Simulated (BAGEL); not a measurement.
# [GeCl3]− (SMILES [Cl][Ge-]([Cl])[Cl]) at HF/3-21G (density fitting with qzvpp-jkfit)

Aim: the vertical ionisation energy of [GeCl3]− at HF/3-21G (density fitting with qzvpp-jkfit), from 2 runs. 

Program for the calculation: BAGEL 1.2.2.

### Step 1. The structure to begin with

The species is [GeCl3]− (4 atoms), meant as a singlet with charge -1. As SMILES, `[Cl][Ge-]([Cl])[Cl]`. The shape comes from GFN2-xTB, which is rough for such elements, and wasn't checked as a minimum.

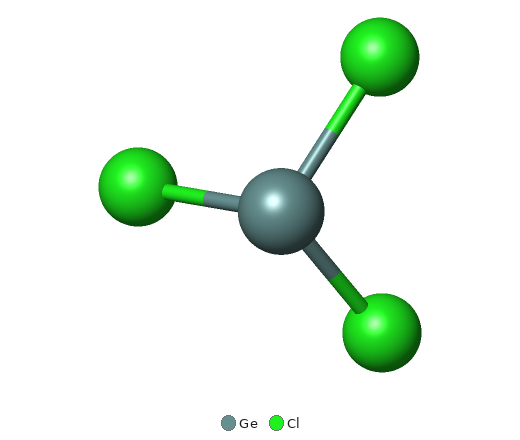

Viewed from a chosen angle; germanium teal, chlorine green.

### Step 2. A single-point energy at HF/3-21G (density fitting with qzvpp-jkfit)

File hf.json:

```json
{ "bagel": [

{
  "title": "molecule",
  "basis": "3-21g",
  "df_basis": "qzvpp-jkfit",
  "angstrom": true,
  "geometry": [
    { "atom": "Ge", "xyz": [      -0.027940,      -0.029210,       0.862750 ] },
    { "atom": "Cl", "xyz": [       2.010860,      -0.009880,      -0.232880 ] },
    { "atom": "Cl", "xyz": [      -0.954550,       1.764370,      -0.268570 ] },
    { "atom": "Cl", "xyz": [      -1.028380,      -1.725280,      -0.361300 ] }
  ]
},

{ "title": "hf", "charge": -1 },

{ "title": "print", "file": "orbitals.molden", "orbitals": true }

]}
```

On the command line:

```bash
BAGEL_NUM_THREADS=1 BAGEL hf.json > hf.out
```

The log of the run:

```text
* using 1 threads per process

  ===============================================================
  ===============================================================

  *** Geometry ***

  { "atom" : "Ge", "xyz" : [     -0.052799,     -0.055199,      1.630361 ] },
  { "atom" : "Cl", "xyz" : [      3.799975,     -0.018670,     -0.440079 ] },
  { "atom" : "Cl", "xyz" : [     -1.803838,      3.334176,     -0.507524 ] },
  { "atom" : "Cl", "xyz" : [     -1.943357,     -3.260307,     -0.682758 ] },

  Number of auxiliary basis functions:      650

  Since a DF basis is specified, we compute 2- and 3-index integrals:
    o Being stored without compression. Storage requirement is 0.019 GB

  Number of basis functions:       61
  Number of electrons      :       83

    * METHOD: MOLECULE                             0.28

  *** RHF ***

  === Nuclear Repulsion ===
   504.7687614008

      * DIIS with orbital gradients will be used.

  === RHF iteration (3-21g) ===
      0      -3437.38189840          0.00939258           0.10
      1      -3437.46231794          0.00399739           0.10
      2      -3437.47548825          0.00046625           0.10
      3      -3437.47609210          0.00012851           0.10
      4      -3437.47614174          0.00001944           0.10
      5      -3437.47614240          0.00000259           0.10
      6      -3437.47614241          0.00000072           0.10
      7      -3437.47614241          0.00000017           0.10
      8      -3437.47614241          0.00000004           0.10
      9      -3437.47614241          0.00000001           0.10
    * SCF iteration converged.

    * Permanent dipole moment:
           (    0.043563,     0.043480,    -1.377947) a.u.

    * METHOD: HF                                   1.15

    * METHOD: PRINT                                0.01

  ===============================================================
```

Wall time 1.6 s (1 thread of Arm Neoverse V2, shared host); peak memory 0.13 GiB.

### Step 3. Doublet neutral GeCl3, same level

File input.json:

```json
{ "bagel": [

{
  "title": "molecule",
  "basis": "3-21g",
  "df_basis": "qzvpp-jkfit",
  "angstrom": "true",
  "geometry": [
    { "atom": "Ge", "xyz": [      -0.027940,      -0.029210,       0.862750 ] },
    { "atom": "Cl", "xyz": [       2.010860,      -0.009880,      -0.232880 ] },
    { "atom": "Cl", "xyz": [      -0.954550,       1.764370,      -0.268570 ] },
    { "atom": "Cl", "xyz": [      -1.028380,      -1.725280,      -0.361300 ] }
  ]
},

{
  "title": "uhf",
  "nopen": 1
},

{
  "title": "print",
  "file": "orbitals.molden",
  "orbitals": "true"
}

]}
```

On the command line:

```bash
BAGEL_NUM_THREADS=1 BAGEL input.json > input.out
```

The log of the run:

```text
* using 1 threads per process

  ===============================================================
  ===============================================================

  *** Geometry ***

  { "atom" : "Ge", "xyz" : [     -0.052799,     -0.055199,      1.630361 ] },
  { "atom" : "Cl", "xyz" : [      3.799975,     -0.018670,     -0.440079 ] },
  { "atom" : "Cl", "xyz" : [     -1.803838,      3.334176,     -0.507524 ] },
  { "atom" : "Cl", "xyz" : [     -1.943357,     -3.260307,     -0.682758 ] },

  Number of auxiliary basis functions:      650

  Since a DF basis is specified, we compute 2- and 3-index integrals:
    o Being stored without compression. Storage requirement is 0.019 GB

  Number of basis functions:       61
  Number of electrons      :       83

    * METHOD: MOLECULE                             0.28

  *** Open-shell HF ***

  === Nuclear Repulsion ===
   504.7687614008

      * DIIS with orbital gradients will be used.

  === UHF iteration (3-21g) ===
      0      -3437.18049524          0.02265904           0.21
      1      -3437.29143460          0.01185070           0.20
      2      -3437.31522666          0.00523403           0.21
      3      -3437.32127021          0.00054629           0.21
      4      -3437.32177077          0.00011897           0.20
      5      -3437.32180120          0.00003165           0.20
      6      -3437.32180388          0.00001468           0.20
      7      -3437.32180448          0.00000688           0.20
      8      -3437.32180467          0.00000244           0.20
      9      -3437.32180469          0.00000131           0.20
     10      -3437.32180470          0.00000058           0.20
     11      -3437.32180470          0.00000034           0.20
     12      -3437.32180470          0.00000018           0.20
     13      -3437.32180470          0.00000009           0.20
     14      -3437.32180470          0.00000005           0.20
     15      -3437.32180470          0.00000003           0.20
     16      -3437.32180470          0.00000002           0.20
     17      -3437.32180470          0.00000001           0.20
    * SCF iteration converged.

    * S^2 (UHF) is 0.7727

    * Permanent dipole moment:
           (    0.066336,     0.070483,    -1.967480) a.u.

    * METHOD: UHF                                  3.81

    * METHOD: PRINT                                0.01

  ===============================================================
```

Run time: 4.5 s. Hardware: 1 thread of Arm Neoverse V2, shared host; peak memory 0.13 GiB.

### Step 4. What came out

Level: HF/3-21G (density fitting with qzvpp-jkfit).

```
                                                               quantity           value
                                         singlet [GeCl3]−: total energy  -3437.47614 Eh
                                          singlet [GeCl3]−: HOMO energy        -4.94 eV
                                          singlet [GeCl3]−: LUMO energy         6.94 eV
singlet [GeCl3]−: HOMO–LUMO gap (to an unbound level, set by the basis)        11.88 eV
                                    doublet neutral GeCl3: total energy  -3437.32180 Eh
                                   doublet neutral GeCl3: dipole moment          5.01 D
                                            doublet neutral GeCl3: ⟨S²⟩           0.773
                    vertical detachment energy (to the doublet neutral)        4.200 eV
```

What this shows: The vertical ionisation energy comes to 4.20 eV (405 kJ/mol). −ε(HOMO) before ionisation, 4.94 eV, is 0.74 eV above this ionisation energy.
